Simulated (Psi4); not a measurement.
**SiHCl₂: geometry relaxation (part 1 of 4)**

- system: SiHCl₂, multiplicity 2
- method: wB97X-D/def2-SVP, UKS (Psi4 1.11)

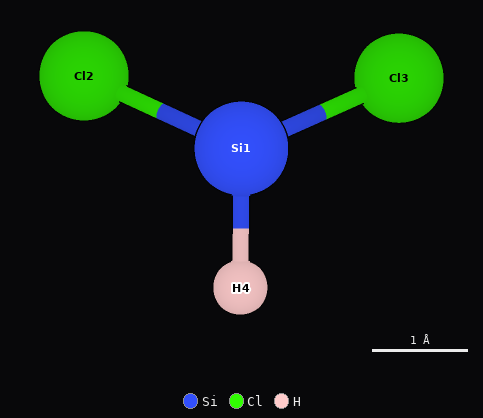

Figure 1. The starting structure (ball-and-stick view, seen at a tilt; atoms are numbered from 1 in the order of the input).

The input (job.inp)
```
memory 1600 mb

molecule {
  0 2
  Si    -0.15363473    -0.02398062     0.14256094
  Cl     0.03344815     3.65416341    -0.92840355
  Cl    -0.89954743    -2.21196222    -2.91809618
  H     -2.17566058    -0.33837436     2.01851096
  units au
  symmetry c1
}

set globals {
  reference uks
  geom_maxiter 50
}

result, w = opt("wb97x-d/def2-SVP", return_wfn=True)
```

Run on 1 thread of Intel Xeon @ 2.90GHz (Ice Lake), 64 GiB of memory available, shared host.

Command:
```bash
psi4 -i job.inp -o job.out -n 1
```

What the program printed
```
Psi4 1.11 release

gradient() will perform analytic gradient computation.

   => Loading Basis Set <=

    Name: DEF2-SVP
    Role: ORBITAL
    Keyword: BASIS

   => WB97X-D: Empirical Dispersion <=

    Chai and Head-Gordon Dispersion Correction

        s6 =       1.000000

         ---------------------------------------------------------
                                   SCF
                              UKS Reference
                        1 Threads,   1525 MiB Core
         ---------------------------------------------------------

  ==> Geometry <==

    Molecular point group: c1
    Full point group: C1

    Geometry (in Bohr), charge = 0, multiplicity = 2:

       Center              X                  Y                   Z               Mass
    ------------   -----------------  -----------------  -----------------  -----------------
         SI           0.218145470572    -0.523565813190     1.441406152378    27.976926534650
         CL           0.405228350572     3.154578216810     0.370441662378    34.968852682000
         CL          -0.527767229428    -2.711547413190    -1.619250967622    34.968852682000
         H           -1.803880379428    -0.837959553190     3.317356172378     1.007825032230

  Running in c1 symmetry.

  Rotational constants: A =      0.53196  B =      0.08715  C =      0.07576 [cm^-1]
  Rotational constants: A =  15947.65949  B =   2612.79611  C =   2271.14288 [MHz]
  Nuclear repulsion =  181.541163369350585

  Charge       = 0
  Multiplicity = 2
  Electrons    = 49
  Nalpha       = 25
  Nbeta        = 24

  ==> Algorithm <==

  SCF Algorithm Type is DF.
  DIIS enabled.
  MOM disabled.
  Fractional occupation disabled.
  Guess Type is SAD.
  Energy threshold   = 1.00e-08
  Density threshold  = 1.00e-08
  Integral threshold = 1.00e-12

  ==> Primary Basis <==

  Basis Set: DEF2-SVP
    Blend: DEF2-SVP
    Number of shells: 27
    Number of basis functions: 59
    Number of Cartesian functions: 62
    Spherical Harmonics?: true
    Max angular momentum: 2

  ==> DFT Potential <==

   => LibXC <=

    Version 7.1.2

   => Composite Functional: WB97X-D <=

    wB97X-D Hyb-GGA Exchange-Correlation Functional

    Deriv               =              1
    GGA                 =           TRUE
    Meta                =          FALSE

    Exchange Hybrid     =           TRUE
    MP2 Hybrid          =          FALSE

   => Exchange-Correlation Functionals <=

    1.0000   wB97X-D range-separated functional

   => Exact (HF) Exchange <=

    0.7780            HF,LR [omega = 0.2000]
    0.2220               HF

   => LibXC Density Thresholds  <==

    XC_HYB_GGA_XC_WB97X_D:  1.00E-14

   => Molecular Quadrature <=

    Radial Scheme          =       TREUTLER
    Pruning Scheme         =           NONE
    Nuclear Scheme         =       TREUTLER

    Blocking Scheme        =         OCTREE
    BS radius alpha        =              1
    Pruning alpha          =              1
    Radial Points          =             75
    Spherical Points       =            302
    Total Points           =          84831
    Total Blocks           =            700
    Max Points             =            256
    Max Functions          =             57
    Weights Tolerance      =       1.00E-15

   => Loading Basis Set <=

    Name: (DEF2-SVP AUX)
    Role: JKFIT
    Keyword: DF_BASIS_SCF

  ==> Integral Setup <==

  DFHelper Memory: AOs need 0.032 GiB; user supplied 1.004 GiB.
  SCF_SUBTYPE=INCORE selected. In-core MEM_DF algorithm will be used.
  Using in-core AOs.

  ==> MemDFJK: Density-Fitted J/K Matrices <==

    J tasked:                   Yes
    K tasked:                   Yes
    wK tasked:                  Yes
    Omega:                2.000E-01
    Memory [MiB]:              1028
    Algorithm:                 Core
    Schwarz Cutoff:           1E-12
    Mask sparsity (%):       2.3556
    Fitting Condition:        1E-10

   => Auxiliary Basis Set <=

  Basis Set: (DEF2-SVP AUX)
    Blend: DEF2-UNIVERSAL-JKFIT
    Number of shells: 120
    Number of basis functions: 402
    Number of Cartesian functions: 485
    Spherical Harmonics?: true
    Max angular momentum: 4

  Cached 100.0% of DFT collocation blocks in 0.113 [GiB].

  Minimum eigenvalue in the overlap matrix is 1.7731490572E-02.
  Reciprocal condition number of the overlap matrix is 4.9910686793E-03.
    Using symmetric orthogonalization.

  ==> Pre-Iterations <==

  SCF Guess: Superposition of Atomic Densities via on-the-fly atomic UHF (no occupation information).

   -------------------------
    Irrep   Nso     Nmo
   -------------------------
     A         59      59
   -------------------------
    Total      59      59
   -------------------------

  ==> Iterations <==

                           Total Energy        Delta E     RMS |[F,P]|

   @DF-UKS iter SAD: -1209.95107139982338   -1.20995e+03   0.00000e+00
   @DF-UKS iter   1: -1210.12492711395430   -1.73856e-01   3.28684e-03 ADIIS/DIIS
   @DF-UKS iter   2: -1210.13732134165502   -1.23942e-02   1.97095e-03 ADIIS/DIIS
   @DF-UKS iter   3: -1210.14419679418893   -6.87545e-03   3.33546e-04 ADIIS/DIIS
   @DF-UKS iter   4: -1210.14448439540752   -2.87601e-04   8.20251e-05 DIIS
   @DF-UKS iter   5: -1210.14451497794380   -3.05825e-05   2.31870e-05 DIIS
   @DF-UKS iter   6: -1210.14451825455717   -3.27661e-06   7.05416e-06 DIIS
   @DF-UKS iter   7: -1210.14451874047563   -4.85918e-07   1.79182e-06 DIIS
   @DF-UKS iter   8: -1210.14451876406019   -2.35846e-08   5.84663e-07 DIIS
   @DF-UKS iter   9: -1210.14451876643489   -2.37469e-09   1.28593e-07 DIIS
   @DF-UKS iter  10: -1210.14451876659450   -1.59616e-10   4.04001e-08 DIIS
   @DF-UKS iter  11: -1210.14451876661178   -1.72804e-11   9.65448e-09 DIIS
  Energy and wave function converged.

  ==> Post-Iterations <==

   Electrons on quadrature grid:
      Nalpha   =   24.9999990667 ; deviation = -9.333e-07
      Nbeta    =   24.0000012015 ; deviation = 1.201e-06
      Ntotal   =   49.0000002682 ; deviation = 2.682e-07

   @Spin Contamination Metric:   1.605615285E-03
   @S^2 Expected:                7.500000000E-01
   @S^2 Observed:                7.516056153E-01
   @S   Expected:                5.000000000E-01
   @S   Observed:                5.000000000E-01

    Orbital Energies [Eh]
    ---------------------

    Alpha Occupied:

       1A   -101.687888     2A   -101.687845     3A    -66.336015
       4A     -9.597180     5A     -9.597160     6A     -7.348759
       7A     -7.348752     8A     -7.342915     9A     -7.342910
      10A     -7.342052    11A     -7.342046    12A     -5.468599
      13A     -3.817726    14A     -3.817058    15A     -3.813795
      16A     -0.957660    17A     -0.930925    18A     -0.636126
      19A     -0.506161    20A     -0.505004    21A     -0.465491
      22A     -0.428727    23A     -0.424494    24A     -0.413453
      25A     -0.303049

    Alpha Virtual:

      26A      0.082806    27A      0.087582    28A      0.131704
      29A      0.209799    30A      0.374531    31A      0.382918
      32A      0.412103    33A      0.428763    34A      0.454695
      35A      0.502900    36A      0.579710    37A      0.590603
      38A      0.667814    39A      0.726374    40A      0.792238
      41A      0.834569    42A      0.844187    43A      0.845147
      44A      0.846413    45A      0.853917    46A      0.896818
      47A      0.899271    48A      0.905490    49A      1.020413
      50A      1.032273    51A      1.044747    52A      1.064931
      53A      1.084675    54A      1.125913    55A      1.402509
      56A      1.418849    57A      1.647009    58A      1.679113
      59A      2.170619

    Beta Occupied:

       1A   -101.687126     2A   -101.687083     3A    -66.332656
       4A     -9.596315     5A     -9.596298     6A     -7.347424
       7A     -7.347418     8A     -7.341538     9A     -7.341528
      10A     -7.341020    11A     -7.341011    12A     -5.464784
      13A     -3.814602    14A     -3.812174    15A     -3.808309
      16A     -0.952221    17A     -0.926057    18A     -0.616754
      19A     -0.497918    20A     -0.496807    21A     -0.450614
      22A     -0.419847    23A     -0.419345    24A     -0.411666

    Beta Virtual:

      25A     -0.057088    26A      0.097745    27A      0.098288
      28A      0.145655    29A      0.211757    30A      0.375821
      31A      0.385957    32A      0.426776    33A      0.453235
      34A      0.475360    35A      0.532825    36A      0.599355
      37A      0.600040    38A      0.673614    39A      0.733198
      40A      0.799913    41A      0.837916    42A      0.847607
      43A      0.850137    44A      0.850903    45A      0.857961
      46A      0.903424    47A      0.907250    48A      0.911063
      49A      1.026342    50A      1.043207    51A      1.048111
      52A      1.071525    53A      1.089182    54A      1.131599
      55A      1.406695    56A      1.423842    57A      1.659510
      58A      1.688954    59A      2.181015

    Final Occupation by Irrep:
              A
    DOCC [    24 ]
    SOCC [     1 ]
    NA   [    25 ]
    NB   [    24 ]

  @DF-UKS Final Energy: -1210.14451876661178

   => Energetics <=

    Nuclear Repulsion Energy =            181.5411633693505848
    One-Electron Energy =               -2033.7661408771157312
    Two-Electron Energy =                 698.8897235839115183
    DFT Exchange-Correlation Energy =     -56.8086375990207415
    Empirical Dispersion Energy =          -0.0006272437374301
    VV10 Nonlocal Energy =                  0.0000000000000000
    Total Energy =                      -1210.1445187666117818

  UHF NO Occupations:
  HONO-2 :   23  A 1.9999127
  HONO-1 :   24  A 1.9994466
  HONO-0 :   25  A 1.0000000
  LUNO+0 :   26  A 0.0005534
  LUNO+1 :   27  A 0.0000873
  LUNO+2 :   28  A 0.0000728
  LUNO+3 :   29  A 0.0000356

Computation Completed

Properties will be evaluated at   0.000000,   0.000000,   0.000000 [a0]

Properties computed using the SCF density matrix

 Multipole Moments:

 ------------------------------------------------------------------------------------
     Multipole            Electronic (a.u.)      Nuclear  (a.u.)        Total (a.u.)
 ------------------------------------------------------------------------------------

 L = 1.  Multiply by 2.5417464519 to convert [e a0] to [Debye]
 Dipole X            :          0.8246870           -0.8330047           -0.0083177
 Dipole Y            :          0.4982223           -0.6363573           -0.1381350
 Dipole Z            :         -1.8560756            2.2672841            0.4112085
 Magnitude           :                                                    0.4338697

 ------------------------------------------------------------------------------------

	total time  =          3 seconds =       0.05 minutes

         ------------------------------------------------------------
                                   SCF GRAD
         ------------------------------------------------------------

  ==> Geometry <==

    Molecular point group: c1
    Full point group: C1

    Geometry (in Bohr), charge = 0, multiplicity = 2:

       Center              X                  Y                   Z               Mass
    ------------   -----------------  -----------------  -----------------  -----------------
         SI           0.218145470572    -0.523565813190     1.441406152378    27.976926534650
         CL           0.405228350572     3.154578216810     0.370441662378    34.968852682000
         CL          -0.527767229428    -2.711547413190    -1.619250967622    34.968852682000
         H           -1.803880379428    -0.837959553190     3.317356172378     1.007825032230

  Nuclear repulsion =  181.541163369350585

  ==> Basis Set <==

  Basis Set: DEF2-SVP
    Blend: DEF2-SVP
    Number of shells: 27
    Number of basis functions: 59
    Number of Cartesian functions: 62
    Spherical Harmonics?: true
    Max angular momentum: 2

  ==> DFJKGrad: Density-Fitted SCF Gradients <==

    Gradient:                    1
    J tasked:                  Yes
    K tasked:                  Yes
    wK tasked:                 Yes
    Omega:               2.000E-01
    Integrals threads:           1
    Memory [MiB]:             1144
    Schwarz Cutoff:          1E-12
    Fitting Condition:       1E-10

   => Auxiliary Basis Set <=

  Basis Set: (DEF2-SVP AUX)
    Blend: DEF2-UNIVERSAL-JKFIT
    Number of shells: 120
    Number of basis functions: 402
    Number of Cartesian functions: 485
    Spherical Harmonics?: true
    Max angular momentum: 4

   => Molecular Quadrature <=

    Radial Scheme          =       TREUTLER
    Pruning Scheme         =           NONE
    Nuclear Scheme         =       TREUTLER

    Blocking Scheme        =         OCTREE
    BS radius alpha        =              1
    Pruning alpha          =              1
    Radial Points          =             75
    Spherical Points       =            302
    Total Points           =          84831
    Total Blocks           =            700
    Max Points             =            256
    Max Functions          =             57
    Weights Tolerance      =       1.00E-15

  -Total Gradient:
     Atom            X                  Y                   Z
    ------   -----------------  -----------------  -----------------
       1       -0.011101194709     0.004716447690    -0.008675779239
       2       -0.000055798346    -0.013992679995     0.002825352350
       3        0.003583520740     0.008874709945     0.010567748794
       4        0.007278467510     0.000483150819    -0.004820611015

	total time  =          1 seconds =       0.02 minutes

    			-----------------------------------------

    			 OPTKING 3.0: for geometry optimizations

    			        with contributions from

    			-----------------------------------------

	                            ===> Fragment 1 <==

	 Z (Atomic Numbers)          Masses                          Geom
	      14.000000            27.976927          0.21814547 -0.52356581  1.44140615
	      17.000000            34.968853          0.40522835  3.15457822  0.37044166
	      17.000000            34.968853         -0.52776723 -2.71154741 -1.61925097
	       1.000000             1.007825         -1.80388038 -0.83795955  3.31735617

	 - Coordinate -           - BOHR/RAD -       - ANG/DEG -
	 R(1,2)           =         3.835454           2.029635
	 R(1,3)           =         3.835528           2.029674
	 R(1,4)           =         2.776080           1.469038
	 B(2,1,3)         =         1.911047         109.494937
	 B(2,1,4)         =         1.910093         109.440242
	 B(3,1,4)         =         1.910260         109.449839
	 O(2,1,3,4)       =         0.955630          54.753542
	 O(3,1,2,4)       =        -0.955546         -54.748748
	 O(4,1,2,3)       =         0.956024          54.776117

	        --- Internal Coordinate Step in ANG or DEG, aJ/ANG or AJ/DEG ---
	-------------------------------------------------------------------------------
	           Coordinate      Previous         Force          Change          New
	           ----------      --------        ------          ------        ------
	               R(1,2)       2.02963        0.11732        0.02385       2.05349
	               R(1,3)       2.02967        0.11717        0.02383       2.05350
	               R(1,4)       1.46904        0.07110        0.02471       1.49375
	             B(2,1,3)     109.49494        0.00022        0.70786     110.20280
	             B(2,1,4)     109.44024       -0.00014       -0.90561     108.53464
	             B(3,1,4)     109.44984       -0.00015       -0.91234     108.53750
	           O(2,1,3,4)      54.75354       -0.00000        0.62901      55.38255
	           O(3,1,2,4)     -54.74875        0.00000       -0.63241     -55.38116
	           O(4,1,2,3)      54.77612        0.00018        1.46841      56.24453
	-------------------------------------------------------------------------------

	                                 ==> Convergence Check <==

	Measures of convergence in internal coordinates in au.

	Criteria marked as inactive (o), active & met (*), and active & unmet ( ).

	----------------------------------------------------------------------------------------------~
	   Step    Total Energy     Delta E     Max Force     RMS Force      Max Disp      RMS Disp   ~
	----------------------------------------------------------------------------------------------~
	  Convergence Criteria     1.00e-06 *    3.00e-04 *             o    1.20e-03 *             o~
	----------------------------------------------------------------------------------------------~
	     1   -1210.14451877   -1.21e+03      1.42e-02      7.46e-03 o    4.67e-02      2.94e-02 o  ~
	----------------------------------------------------------------------------------------------

Next Geometry in Ang
	Fragment 1 (Ang)

	   Si   0.1318002742  -0.2789991704   0.7608680016
	   Cl   0.2157940660   1.6954148970   0.2027901598
	   Cl  -0.2859298691  -1.4589338377  -0.8670510076
	    H  -0.9656440291  -0.4435282795   1.7607799947

    Structure for next step:
    Molecular point group: c1
    Full point group: C1

    Geometry (in Bohr), charge = 0, multiplicity = 2:

    SI           0.244069091208    -0.527555496662     1.441024907458
    CL           0.402794353964     3.203546349049     0.386410629753
    CL          -0.545326474041    -2.757308863770    -1.635296174401
    H           -1.829800080065    -0.838470452526     3.330584724113

gradient() will perform analytic gradient computation.

  ==> Geometry <==

    Molecular point group: c1
    Full point group: C1
```

The Psi4 run behind this (4 atoms in its input) took 18 s (wall time) on one thread of Intel Xeon Platinum 8375C (Ice Lake). The machine was shared with other jobs, which can slow a run.
